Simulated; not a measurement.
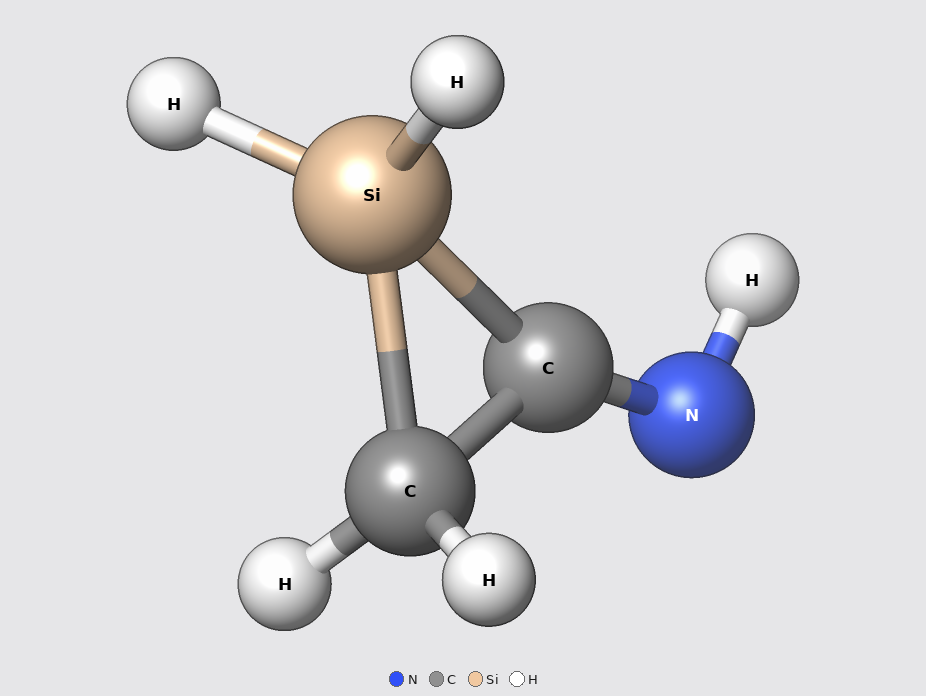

(Drawn from a calculation with the program.)

The picture shows a molecular structure as a ball-and-stick model.

Give the formula.

Answer. C2H5NSi, 9 atoms: 2 carbon, 5 hydrogen, 1 nitrogen and 1 silicon.

Count the bonded pairs by element.

Answer. 2 Si–H, 2 C–Si, 2 C–H, 1 C–N, 1 C–C, 1 N–H. Sticks follow a distance rule.

The run behind this (9 atoms in its input) took 48 s of wall time on 2 threads of Intel Xeon Platinum 8175M. The host was shared with other jobs. The program was a development build.
